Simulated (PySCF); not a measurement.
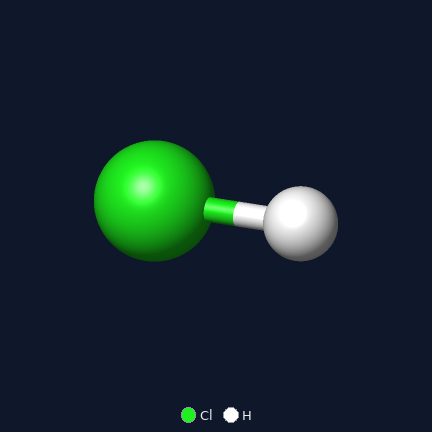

Source: calculation with PySCF.

Ball-and-stick drawing of a structure.

Description:

It has 2 atoms: 1 hydrogen and 1 chlorine (HCl). The point group is C∞v.

Timing: a run of the PBE0-D4/def2-TZVP relaxation behind this (2 atoms in its input) took 1.7 s of wall time on 4 threads of Arm Neoverse V2. The host was shared with other jobs.
